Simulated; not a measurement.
System: CH9B2N.

```xyz
13

C    -1.2571   -2.0599   -1.0046
B    -1.3969   -0.0259    1.2604
B    -0.8499   -1.6900    0.4865
N    -2.0327   -1.4292    1.4597
H    -0.8318    0.4055    2.2379
H    -2.0618    0.7152    0.5739
H    -0.3937   -0.3979    0.4647
H    -2.9641   -1.5556    1.0760
H    -1.9597   -1.8304    2.3879
H     0.0754   -2.2552    1.0290
H    -0.4079   -1.9508   -1.6967
H    -2.0798   -1.4364   -1.3930
H    -1.5787   -3.1136   -1.0625
```

Geometry: PBE0-D3(BJ)/def2-SVP.

Computed with an electronic-structure code, isolated molecule in a Gaussian basis; Kohn-Sham density functional theory, functional PBE0.

Q: What can the converged electron density and electron localisation function tell about the bonding?

A: B–N (1.55 Å): ρ at the midpoint is about 1.4 e/Å³; the ELF peaks at about 0.95 between the atoms; a shared but strongly polarised pair.

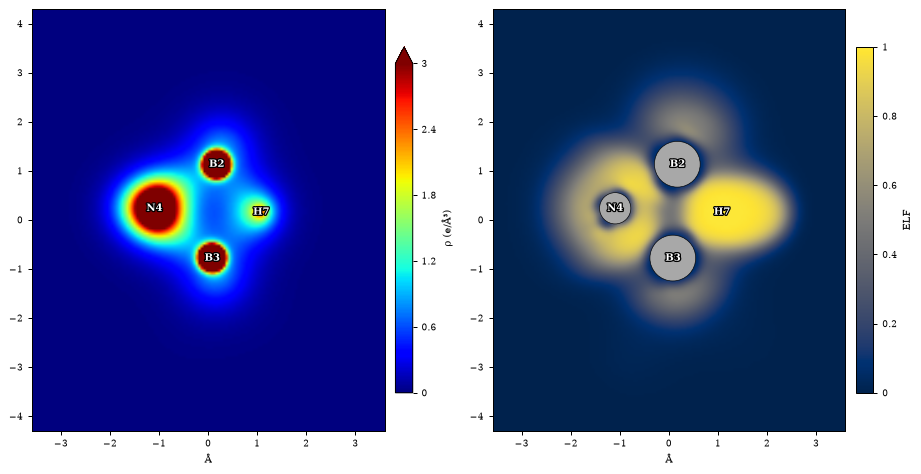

Computed electron density and electron localisation function on the plane of atoms B2, H7 and B3, in this order. Grey discs cover the atomic cores in the ELF map. 

Time and hardware: the run behind this (13 atoms in its input) took 23 s (wall time) on 2 threads of AMD EPYC (Zen 3). The command was `dft run input.yaml --threads 2 --pin off --max-ram 4350MiB --events-out events.jsonl --progress --plain --runs-dir runs`. The host was shared, so the time is rough. The program was a development build.
